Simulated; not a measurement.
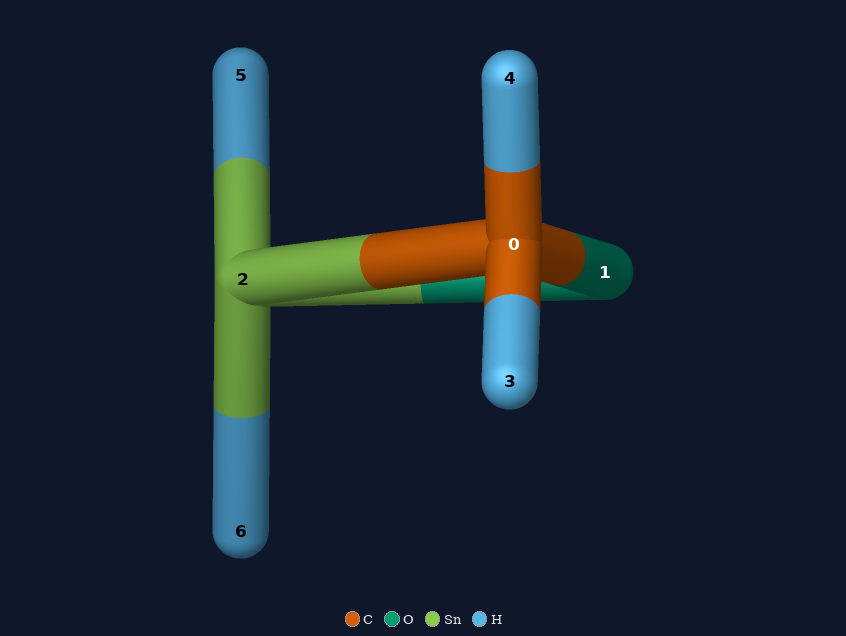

Starting geometry of the run. Atoms are numbered from 0, in the order of the input.

Input file:

```yaml
crystal:
  periodic: [false, false, false]
  atoms:
    - {symbol: C, position_ang: [-0.802858, -0.539232, -0.580169]}
    - {symbol: O, position_ang: [-0.283372, -1.078862, 0.483060]}
    - {symbol: Sn, position_ang: [0.735567, 0.862722, 0.191614]}
    - {symbol: H, position_ang: [-0.513466, -0.903074, -1.574345]}
    - {symbol: H, position_ang: [-1.795087, -0.073211, -0.526933]}
    - {symbol: H, position_ang: [0.399232, 1.454107, 1.765834]}
    - {symbol: H, position_ang: [2.321283, 0.209651, 0.195240]}
basis:
  gaussian: {orbitals: def2-SVP}
hamiltonian: {xc: {name: r2SCAN}}
md: {timestep: 1 fs, n_steps: 20, ensemble: nve, temperature: 1000, initial_velocities: maxwell_boltzmann, seed: 559}
```

It was started with:

```sh
dft run in.yaml --threads 2 --pin off --events-out ev --progress --plain --max-ram 4352MiB
```

Result (its end):

```
mean field -8976.30481918 eV, -329.8731177468 hartree, gradient 1.7e-5 eV, S^2 0.000000; 1 other end points of the search recorded, 0 dependent functions left out
the calculation of the forces begins
reference -8976.30482932 eV, -329.8731181195 hartree; 20, 20 occupied and 54, 54 virtual orbitals, 824 factors
md step    20: t =    20.00 fs  T =   515.1 K  F+E_penalty+E_count = -8976.30481918 eV  E_kin = 0.332882 eV  conserved = -8975.97193707 eV  (28 SCF iters)
Total energy: -8976.30482932 eV, -329.8731181195 hartree
Atom 0 at    -0.798669    -0.637903    -0.526176 Å, force    -1.142407     0.013275    -2.223800 eV/Å
Atom 1 at    -0.449567    -1.298476     0.443550 Å, force     0.980864    -0.828161     3.289464 eV/Å
Atom 2 at     0.752595     0.903760     0.190628 Å, force     0.809298     0.191440    -0.283442 eV/Å
Atom 3 at    -0.389518    -1.040893    -1.477976 Å, force    -0.352197     0.803642    -0.805562 eV/Å
Atom 4 at    -1.765658    -0.066383    -0.533576 Å, force     0.186485    -0.025231    -0.262462 eV/Å
Atom 5 at     0.853636     1.564854     1.786518 Å, force    -0.264320    -0.161478     0.289995 eV/Å
Atom 6 at     2.296047     0.058372     0.184714 Å, force    -0.217722     0.006514    -0.004193 eV/Å
Dipole moment:    -0.112436     0.347869    -0.316401 e Å
```

The run converged.

The run behind this (7 atoms in its input) took 42 s (wall time) on 2 threads of Arm Neoverse V1. The host was shared, so the time is rough. The program was a development build.
